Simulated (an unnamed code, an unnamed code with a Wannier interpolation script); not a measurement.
**Settings in Wannier-interpolated G0W0: Sb (buckled honeycomb monolayer)**

Wanted: errors and cost of interpolated bands of Sb (buckled honeycomb monolayer) under coarser or faulty settings.

Main program and level: unnamed code; maximally localised Wannier functions, LDA, plane waves, PAW.

### 1. Set-up

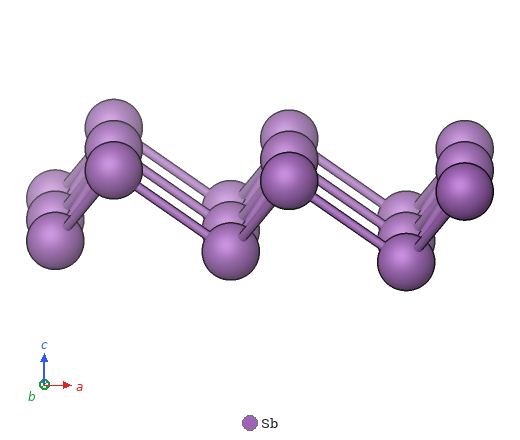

Start, viewed nearly edge on; antimony purple. 3×3×1 cells are drawn.

The cell holds 2 atoms: 2 Sb. Its edges and angles: a = 4.019 Å, b = 4.019 Å, c = 26.400 Å, α = 90.0°, β = 90.0°, γ = 120.0°. Vacuum lies along c.

The structure was relaxed with LDA. The structure was generated from a model, not taken from a measurement. The runs that relaxed it are not among those shown. Spin-orbit coupling is left out unless a step names it. The default PAW set here is soft_2. Its files were made with PBE. The Coulomb interaction is cut off across the vacuum.

### 2. Wannier model on 12×12×1

Localised functions give a small Hamiltonian that interpolates between mesh points at no cost.

Contents of input.yaml:

```yaml
crystal:
  lattice:
    - [4.0191575202, 0.0, 0.0]
    - [-2.0095787601, 3.4806925143, 0.0]
    - [0.0, 0.0, 26.4]
  atoms:
    - { symbol: Sb, position: [0.3333333333, 0.6666666667, 0.469352981] }
    - { symbol: Sb, position: [0.6666666667, 0.3333333333, 0.530647019] }
  periodic: [true, true, false]
kpoints:
  mp_grid: { grid: [6, 6, 1] }
hamiltonian:
  xc: lda
scf:
  occupations: { method: fixed }
  n_extra_bands: 181
output:
  wannier:
    kmesh: [12, 12, 1]
    projections: [{ species: Sb, l: p, shell: 5 }]
    minimise: true
    write_hr: true
    seedname: w
    conv_tol: 1.0e-07
    max_iter: 4000
    disentanglement:
      window: [-8.96, 0.87]
      frozen_window: [-8.96, -2.13]
      conv_tol: 1.0e-08
```

Run with:

```console
> dft run input.yaml --threads 12 --pin off --max-ram 27648MiB --backend cpu --events-out ev --progress --plain --runs-dir out
```

Numbers of over 12 decimals in the logs are rounded to 6 here.

The log of the run:

```text
scf.n_extra_bands = 181 over 15 filled bands (N_el = 30.0): the run solves 196 bands
Engine: dft, x86_64-unknown-linux-gnu
Pseudopotentials: kind: paw
Pseudopotential: Sb, paw, valence charge 15, recommended cutoff 420 eV (normal), Sb.paw
Functional definition: SPW92
  exchange = slater_x
  correlation = pw_c
Crystal: 2 atoms, lattice volume = 369.322 Å³
Basis set: ecut = 420 eV, 7277 PW (Γ)
Bands: 196, of which v1, the nominal top of the filled ones, is band 15 counted from 1 (14 counted from 0)
Symmetry: 12 space group operations
Space group: P-3m1 (ITA 164), of the structure as read, at distance tolerance 7.2e-5 Å
k-points: 7 of 36
Non-local potential: Sb, projectors of the file, l = 0: 2, l = 1: 2, l = 2: 2, l = 3: 2
PAW form: soft (Blöchl's): semilocal exchange-correlation on the pseudo side does not see the compensation charge
PAW frozen core: Sb, regenerated for the run's functional, and the local potential with it (the file was generated under x = pbe(κ = 0.804, μ = 0.219515), c = pbe(β = 0.066725))
PAW one-centre angular grid: Sb, 590 points (default); XC on 64 Gauss nodes
Initial density: superposition of atomic densities (neutral atoms: chi_scale 0, normalization atom), corrected by the library's trained network
Initial wavefunctions: pseudopotential atomic-orbital guess
Functional: x = slater, c = lda
SCF iter   1: F=—  HF=-12671.146588 eV  |F-HF|=—  |Δ(HF+E_count)|=         —  Δρ=2.61e-3  dr2=1.66e-2  ethr=1.77e-3  ⟨swp⟩=4.4  Hψ=4794  notcnv=0  defer=1227
preconditioner: auto → none  [insulator: Δε(μ)=1.178 eV  Ē_g=30.060 eV  n_scr=14 (ndim 8)  ℏωp=6.1 eV  f_vac=0.773  ε∞_Penn≈1.0]
SCF iter   2: F=—  HF=-12671.140506 eV  |F-HF|=—  |Δ(HF+E_count)|=   6.08e-3  Δρ=1.10e-3  dr2=1.84e-3  ethr=5.54e-5  ⟨swp⟩=2.7  Hψ=1642  notcnv=0  defer=1251
SCF iter   3: F=—  HF=-12671.140847 eV  |F-HF|=—  |Δ(HF+E_count)|=   3.41e-4  Δρ=2.62e-4  dr2=2.49e-4  ethr=6.13e-6  ⟨swp⟩=2.0  Hψ=260  notcnv=0  defer=1251
SCF iter   4: F=—  HF=-12671.140890 eV  |F-HF|=—  |Δ(HF+E_count)|=   4.29e-5  Δρ=6.30e-5  dr2=1.91e-5  ethr=8.32e-7  ⟨swp⟩=3.3  Hψ=268  notcnv=0  defer=1251
SCF iter   5: F=—  HF=-12671.140910 eV  |F-HF|=—  |Δ(HF+E_count)|=   2.08e-5  Δρ=1.21e-5  dr2=5.46e-7  ethr=6.36e-8  ⟨swp⟩=2.7  Hψ=907  notcnv=0  defer=1247
SCF iter   6: F=-12671.140911 eV  HF=-12671.140911 eV  |F-HF|=5.86e-9  |Δ(HF+E_count)|=   3.75e-7  Δρ=1.98e-6  dr2=1.14e-8  ethr=3.33e-10  ⟨swp⟩=25.0  Hψ=19306  notcnv=0
SCF 1 converged in 6 iterations: F = -12671.140911 eV  dr2 = 1.14e-8
[...]
NSCF: frozen V_eff on 22 k-points
the Wannier pass solved 22 of the 144 points of its mesh, and has the states at the others by symmetry: states obtained by the crystal's operations at points that were solved too leave a residual of 6.85e-13 eV (read by the count's bands and the next), within 1.11e-5 eV
SCF converged after 6 iterations
Free energy (F): -12671.140911 eV
Harris-Foulkes:  -12671.140911 eV  (|F-HF|=5.86e-9)
Internal energy: -12671.140911 eV  (E = F + TS)
E sigma→0 (E₀):  -12671.140911 eV
Fermi energy:    -4.953094 eV
--- Per-component energies (eV) ---
  E_band       = -764.321625
  E_kinetic    = 416.724013
  E_local      = -35338.415785  (includes V_loc(G=0)·N_el)
  E_nonlocal   = 732.888030
  E_hartree    = 17304.431292
  E_xc         = -275.031048
  E_vxc        = -193.717083  (∫ρ·V_xc dr)
  E_paw        = -8853.254347  (= ΣΔE_a)
  E_vpaw       = -990.663055  (= ΣTr[D̂ρ^β])
  E_aug_tail   = -0.000004  (compensation charges beyond the density's cutoff)
  E_ewald      = 13340.399292
  E_core_change = 1.117647  (= ΣΔE_core)
  E_smearing   = -0.000000  (= −TS)
  E_closure    = -0.000000  (closes the sum)
  Σ components = -12671.140911   (vs F -12671.140911, Δ=0.00e0)
--- Band table (eV; the first three rows and the last of 7) ---
  k-point 0: bands = [... 11 lower, -11.4940, -5.7760, -4.9531, -4.9531, -3.2903, -2.0951, -2.0951, -0.6197, ... 177 higher]
  k-point 1: bands = [... 11 lower, -11.4770, -6.9191, -5.6414, -5.5549, -3.2069, -1.5751, -1.5442, -0.2586, ... 177 higher]
  k-point 2: bands = [... 11 lower, -12.0179, -8.2707, -6.3425, -5.9122, -3.8155, -1.9393, -1.2950, 0.4713, ... 177 higher]
  k-point 6: bands = [... 11 lower, -13.7069, -8.8132, -6.9317, -6.9317, -3.6632, -1.3688, -1.3688, 1.6007, ... 177 higher]
  ° read free of the cell's end (the report's vacuum.weakly_bound_levels)
Wannier search: line search 1 of at most 4000: gauge-dependent spread (as the search counts it) 0.9849474 Å², largest recent change 1.9e-1 Å² and fall left 4.8e-5 Å² against conv_tol 1.0e-7 Å², 0 stops escaped
```

The job ended after 17 s (12 threads of Intel Xeon 6975P-C (Granite Rapids), shared host; peak memory 4.1 GiB).

Numbers from this step:

```yaml
gauge_invariant_spread: 22.62 Å²
diagonal_spread: 0.1751 Å²
off_diagonal_spread: 0.7094 Å²
total_spread: 23.50 Å²
least_projectability: 0.4129
localisation_steps: 24
disentanglement_steps: 51
r_m_s_interpolation_error: 6.27e-4 eV
r_m_s_error_near_the_gap: 6.93e-4 eV
```

Near the gap the model misses directly solved bands by 0.7 meV r.m.s. and by 2 meV at most in the window tested. This tests the starting bands, not the corrections carried with them.

### 3. Wannier model on 6×6×1

input.yaml: that of step 2 with these lines changed.

```diff
@@ -18,3 +18,3 @@
   wannier:
-    kmesh: [12, 12, 1]
+    kmesh: [6, 6, 1]
     projections: [{ species: Sb, l: p, shell: 5 }]
```

The log of the run:

```text
[...]
Crystal: 2 atoms, lattice volume = 369.322 Å³
Basis set: ecut = 420 eV, 7277 PW (Γ)
Bands: 196, of which v1, the nominal top of the filled ones, is band 15 counted from 1 (14 counted from 0)
[... 1 set-up line as in the run before ...]
[...]
k-points: 7 of 36
[...]
SCF iter   1: F=—  HF=-12671.146588 eV  |F-HF|=—  |Δ(HF+E_count)|=         —  Δρ=2.61e-3  dr2=1.66e-2  ethr=1.77e-3  ⟨swp⟩=4.4  Hψ=4794  notcnv=0  defer=1227
[...]
SCF iter   6: F=-12671.140911 eV  HF=-12671.140911 eV  |F-HF|=5.86e-9  |Δ(HF+E_count)|=   3.75e-7  Δρ=1.98e-6  dr2=1.14e-8  ethr=3.33e-10  ⟨swp⟩=25.0  Hψ=19306  notcnv=0
SCF 1 converged in 6 iterations: F = -12671.140911 eV  dr2 = 1.14e-8
[...]
NSCF: frozen V_eff on 10 k-points
[...]
SCF converged after 6 iterations
Free energy (F): -12671.140911 eV
[...]
Internal energy: -12671.140911 eV  (E = F + TS)
E sigma→0 (E₀):  -12671.140911 eV
Fermi energy:    -4.953094 eV
[...]
--- Band table (eV; the first three rows and the last of 7) ---
  k-point 0: bands = [... 11 lower, -11.4940, -5.7760, -4.9531, -4.9531, -3.2903, -2.0951, -2.0951, -0.6197, ... 177 higher]
  k-point 1: bands = [... 11 lower, -11.4770, -6.9191, -5.6414, -5.5549, -3.2069, -1.5751, -1.5442, -0.2586, ... 177 higher]
  k-point 2: bands = [... 11 lower, -12.0179, -8.2707, -6.3425, -5.9122, -3.8155, -1.9393, -1.2950, 0.4713, ... 177 higher]
  k-point 6: bands = [... 11 lower, -13.7069, -8.8132, -6.9317, -6.9317, -3.6632, -1.3688, -1.3688, 1.6007, ... 177 higher]
  ° read free of the cell's end (the report's vacuum.weakly_bound_levels)
[...]
```

The job ended after 7.6 s (12 threads; peak memory 3.2 GiB).

Numbers from this step:

* gauge-invariant spread: 20.22 Å²
* diagonal spread: 0.1617 Å²
* off-diagonal spread: 0.9021 Å²
* total spread: 21.28 Å²
* least projectability: 0.4129
* localisation steps: 25
* disentanglement steps: 34
* r.m.s. interpolation error: 0.03007 eV
* r.m.s. error near the gap: 0.02464 eV

Near the gap the model misses directly solved bands by 24.6 meV r.m.s. and by 89 meV at most in the window tested. This tests the starting bands, not the corrections carried with them.

Frozen up to 2.82 eV; above it the model need not follow the bands. The electronic bands at the labelled points (eV, zero at the valence-band top; v1 is the highest filled band, c1 the lowest empty one):

| point | v3 | v2 | v1 | c1 | c2 | c3 |
| --- | --- | --- | --- | --- | --- | --- |
| Γ | -0.82 | 0.00 | 0.00 | 1.66 | 2.86 | 2.86 |
| M | -3.21 | -1.69 | -1.67 | 1.55 | 2.32 | 3.62 |
| K | -3.86 | -1.98 | -1.98 | 1.29 | 3.58 | 3.58 |
| Γ | -0.82 | 0.00 | 0.00 | 1.66 | 2.86 | 2.86 |

The same for Kohn-Sham, solved directly:

| point | v3 | v2 | v1 | c1 | c2 | c3 |
| --- | --- | --- | --- | --- | --- | --- |
| Γ | -0.82 | 0.00 | 0.00 | 1.66 | 2.86 | 2.86 |
| M | -3.21 | -1.69 | -1.67 | 1.55 | 2.32 | 3.62 |
| K | -3.86 | -1.98 | -1.98 | 1.29 | 3.58 | 3.58 |
| Γ | -0.82 | 0.00 | 0.00 | 1.66 | 2.86 | 2.86 |

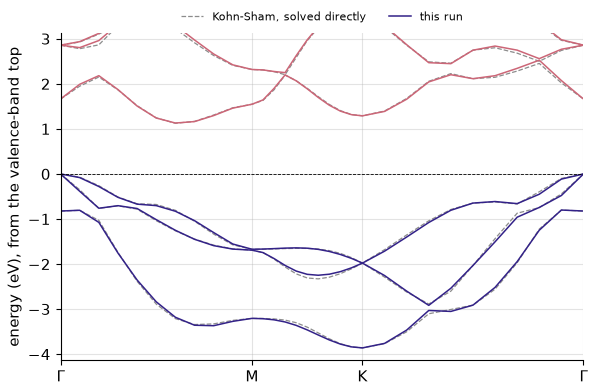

Electronic bands along the path; lines of filled and empty bands in two colours; dashed: Kohn-Sham, solved directly.

### 4. A faulty Wannier input

input.yaml: that of step 3 with these lines changed.

```diff
@@ -25,5 +25,2 @@
     max_iter: 4000
-    disentanglement:
-      window: [-8.96, 0.87]
-      frozen_window: [-8.96, -2.13]
-      conv_tol: 1.0e-08
+    disentanglement: { window: [-8.96, 0.87] }
```

The log of the run:

```text
[...]
Crystal: 2 atoms, lattice volume = 369.322 Å³
Basis set: ecut = 420 eV, 7277 PW (Γ)
Bands: 196, of which v1, the nominal top of the filled ones, is band 15 counted from 1 (14 counted from 0)
[... 1 set-up line as in the run before ...]
[...]
k-points: 7 of 36
[...]
SCF iter   1: F=—  HF=-12671.146588 eV  |F-HF|=—  |Δ(HF+E_count)|=         —  Δρ=2.61e-3  dr2=1.66e-2  ethr=1.77e-3  ⟨swp⟩=4.4  Hψ=4794  notcnv=0  defer=1227
[...]
SCF iter   6: F=-12671.140911 eV  HF=-12671.140911 eV  |F-HF|=5.86e-9  |Δ(HF+E_count)|=   3.75e-7  Δρ=1.98e-6  dr2=1.14e-8  ethr=3.33e-10  ⟨swp⟩=25.0  Hψ=19306  notcnv=0
SCF 1 converged in 6 iterations: F = -12671.140911 eV  dr2 = 1.14e-8
[...]
SCF converged after 6 iterations
Free energy (F): -12671.140911 eV
[...]
Internal energy: -12671.140911 eV  (E = F + TS)
E sigma→0 (E₀):  -12671.140911 eV
Fermi energy:    -4.953094 eV
[...]
--- Band table (eV; the first three rows and the last of 7) ---
  k-point 0: bands = [... 11 lower, -11.4940, -5.7760, -4.9531, -4.9531, -3.2903, -2.0951, -2.0951, -0.6197, ... 177 higher]
  k-point 1: bands = [... 11 lower, -11.4770, -6.9191, -5.6414, -5.5549, -3.2069, -1.5751, -1.5442, -0.2586, ... 177 higher]
  k-point 2: bands = [... 11 lower, -12.0179, -8.2707, -6.3425, -5.9122, -3.8155, -1.9393, -1.2950, 0.4713, ... 177 higher]
  k-point 6: bands = [... 11 lower, -13.7069, -8.8132, -6.9317, -6.9317, -3.6632, -1.3688, -1.3688, 1.6007, ... 177 higher]
  ° read free of the cell's end (the report's vacuum.weakly_bound_levels)
[...]
```

It took 8 s on 12 threads; peak memory 3.1 GiB; 86 s of CPU time.

Numbers from this step:

- gauge-invariant spread: 19.79 Å²
- diagonal spread: 0.1540 Å²
- off-diagonal spread: 0.8667 Å²
- total spread: 20.81 Å²
- least projectability: 0.3978
- localisation steps: 25
- disentanglement steps: 89
- r.m.s. interpolation error: 0.04066 eV
- r.m.s. error near the gap: 0.04179 eV

No frozen window. Electronic bands along the path, in eV, zero at the valence-band top; v1 is the highest filled band, c1 the lowest empty one:

| point | v3 | v2 | v1 | c1 | c2 | c3 |
| --- | --- | --- | --- | --- | --- | --- |
| Γ | -0.79 | 0.00 | 0.00 | 1.70 | 2.86 | 2.86 |
| M | -3.18 | -1.69 | -1.67 | 1.69 | 2.32 | 3.62 |
| K | -3.86 | -1.98 | -1.98 | 1.29 | 3.58 | 3.58 |
| Γ | -0.79 | 0.00 | 0.00 | 1.70 | 2.86 | 2.86 |

The same for Kohn-Sham, solved directly:

| point | v3 | v2 | v1 | c1 | c2 | c3 |
| --- | --- | --- | --- | --- | --- | --- |
| Γ | -0.82 | 0.00 | 0.00 | 1.66 | 2.86 | 2.86 |
| M | -3.21 | -1.69 | -1.67 | 1.55 | 2.32 | 3.62 |
| K | -3.86 | -1.98 | -1.98 | 1.29 | 3.58 | 3.58 |
| Γ | -0.82 | 0.00 | 0.00 | 1.66 | 2.86 | 2.86 |

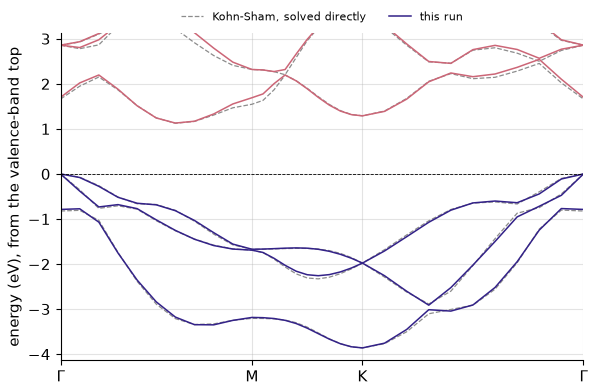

Electronic bands along the path; lines of filled and empty bands in two colours; dashed: Kohn-Sham, solved directly.

The fault put into this input: nothing frozen.

### 5. G0W0: 6×6×1 mesh, 600 empty bands, screening to 80 eV

Now the one-shot GW correction: screening in the RPA, then the self-energy of the levels asked for.

This step: G0W0 on LDA, plane waves, PAW.

input.yaml, the sections that differ from step 4:

```yaml
scf:
  occupations: { method: fixed }
gw:
  n_empty_bands: 600
  ecut_chi: 80.0
  qp_bands: [v3, c3]
  screening: { model: contour_deformation }
# crystal, kpoints, hamiltonian: as in step 4
# output: removed
```

The log of the run:

```text
[...]
Crystal: 2 atoms, lattice volume = 369.322 Å³
Basis set: ecut = 420 eV, 7277 PW (Γ)
Bands: 19, of which v1, the nominal top of the filled ones, is band 15 counted from 1 (14 counted from 0)
[... 1 set-up line as in the run before ...]
[...]
k-points: 7 of 36
[...]
1    14     -5.6413   -12.9128     0.9428   -11.5264  0.7058    -6.0937    -6.0849  root
[...]
6    15     -6.9316   -14.3878     1.4141   -12.5892  0.6768    -7.3254    -7.3162  root
     6    16     -3.6632    -7.0179    -3.1134   -10.5856  0.7260    -3.2010    -3.2089  root
     6    17     -1.3688    -7.0711    -3.8882   -11.4681  0.6774    -0.8736    -0.8600  root
     6    18     -1.3688    -7.0711    -3.8882   -11.4681  0.6774    -0.8736    -0.8600  root
[key lines of the parts left out:]
SCF converged after 6 iterations
Free energy (F): -12671.140911 eV
Fermi energy:    -4.953077 eV
```

Run time: 57 s. Hardware: 12 threads; peak memory 6.5 GiB.

The G0W0 gap on the mesh is 1.866 eV.

### 6. G0W0: 3×3×1 mesh, 600 empty bands, screening to 80 eV

input.yaml: that of step 5 with these lines changed.

```diff
@@ -10,3 +10,3 @@
 kpoints:
-  mp_grid: { grid: [6, 6, 1] }
+  mp_grid: { grid: [3, 3, 1] }
 hamiltonian:
```

The log of the run:

```text
[...]
Crystal: 2 atoms, lattice volume = 369.322 Å³
Basis set: ecut = 420 eV, 7277 PW (Γ)
Bands: 19, of which v1, the nominal top of the filled ones, is band 15 counted from 1 (14 counted from 0)
[... 1 set-up line as in the run before ...]
[...]
k-points: 3 of 9
[...]
2    13     -8.5990   -14.2057     2.1017   -11.7783  1.2228    -9.0664    -8.9247  root ?
[...]
2    15     -6.7366   -14.3887     1.6369   -12.5563  0.6674    -6.9339    -6.9320  root
     2    16     -3.4743    -6.8033    -3.4604   -10.5181  0.7144    -3.2174    -3.2199  root
     2    17     -1.2010    -7.0426    -3.9554   -11.3577  0.7531    -0.7937    -0.8414  root
     2    18     -1.2010    -7.0426    -3.9554   -11.3577  0.7531    -0.7937    -0.8414  root
[key lines of the parts left out:]
SCF converged after 7 iterations
Free energy (F): -12670.707376 eV
Fermi energy:    -4.722588 eV
```

Elapsed: 13 s, on 12 threads; peak memory 3 GiB.

The G0W0 gap on the mesh is 1.521 eV.

### 7. G0W0: 6×6×1 mesh, 278 empty bands, screening to 48 eV, plasmon pole

input.yaml, the sections that differ from step 6:

```yaml
kpoints:
  mp_grid: { grid: [6, 6, 1] }
gw:
  n_empty_bands: 278
  ecut_chi: 48
  qp_bands: [v3, c3]
  screening: { model: godby_needs }
# crystal, hamiltonian, scf: as in step 6
```

The log of the run:

```text
[...]
Crystal: 2 atoms, lattice volume = 369.322 Å³
Basis set: ecut = 420 eV, 7277 PW (Γ)
Bands: 19, of which v1, the nominal top of the filled ones, is band 15 counted from 1 (14 counted from 0)
[... 1 set-up line as in the run before ...]
[...]
k-points: 7 of 36
[...]
1    14     -5.6413   -12.9128     1.0230   -11.5264  0.7720    -6.0063    -6.0048  root
[...]
6    15     -6.9316   -14.3878     1.4854   -12.5892  0.7607    -7.2453    -7.2448  root
     6    16     -3.6632    -7.0179    -2.9883   -10.5856  0.7785    -3.0797    -3.0837  root
     6    17     -1.3688    -7.0711    -3.6266   -11.4681  0.7696    -0.5924    -0.5984  root
     6    18     -1.3688    -7.0711    -3.6266   -11.4681  0.7696    -0.5924    -0.5984  root
[key lines of the parts left out:]
SCF converged after 6 iterations
Free energy (F): -12671.140911 eV
Fermi energy:    -4.953077 eV
```

It took 16 s on 12 threads; peak memory 2.7 GiB; 2.8 min of CPU time.

The G0W0 gap on the mesh is 1.771 eV.

### 8. Interpolated results

Times are wall times on 12 threads of Intel Xeon 6975P-C (Granite Rapids), shared host, good to a factor of about two.

| GW mesh | empty bands | cutoff (eV) | frequency | gap on mesh (eV) | gap over zone (eV) | direct gap (eV) | valence width (eV) | GW time |
| --- | --- | --- | --- | --- | --- | --- | --- | --- |
| 6×6×1 | 600 | 80 | contour deformation | 1.866 | 1.831 | 2.609 | 3.976 | 57 s |
| 3×3×1 | 600 | 80 | contour deformation | 1.521 | 1.543 | 2.331 | 4.051 | 13 s |
| 6×6×1 | 278 | 48 | plasmon pole | 1.771 | 1.749 | 2.642 | 4.257 | 16 s |

### 9. Results

```yaml
6x6x1_mesh_600_empty_bands_screening_to_80_ev: 1.83 eV
3x3x1_mesh_600_empty_bands_screening_to_80_ev: 1.54 eV
6x6x1_mesh_278_empty_bands_screening_to_48_ev_plasmon_pole: 1.75 eV
```

**Reading.** The largest change, −0.29 eV in the gap over the zone, comes with 3×3×1 mesh, 600 empty bands, screening to 80 eV. The first run is a reference, not a converged one, and where a row moves several settings no single cause can be named. Rows on another GW mesh add that mesh's corrections to the bands of the one model. Coarser Wannier mesh (6×6×1): the miss near the gap goes from under 1 (the model on 12×12×1) to 25 meV and the total spread from 23.5 to 21.3 Å². Nothing frozen (6×6×1): the miss near the gap goes from 25 (the model on 6×6×1) to 42 meV and the total spread from 21.3 to 20.8 Å². With 3×3×1 mesh, 600 empty bands, screening to 80 eV the gap over the zone moves by −0.29 eV and that on the mesh by −0.34 eV. With 6×6×1 mesh, 278 empty bands, screening to 48 eV, plasmon pole the gap over the zone moves by −0.08 eV and that on the mesh by −0.09 eV. Gaps over the zone and on the mesh differ where an edge lies off the mesh, or where a GW run starts from another density: the starting gap over the zone is 1.121 eV, on the GW meshes it is 1.138 eV and 1.089 eV. The many-body steps are scalar-relativistic: spin-orbit coupling is not in them.

[Paths, hosts, dates, memory and timing lines, banners, echoed tables and standing remarks are left out of the program output.]

[Logs are printed without paths, hosts, clocks, repeated set-up lines and the standing remarks that a program may print on its own settings, such as how far it seeks lower states.]

[Runs of the session that timed out or met a known fault of the program may be left out.]

[Hosts, paths, dates, database ids (printed as entryN), source tags and the programs' standing remarks are cut or masked in the printed files.]
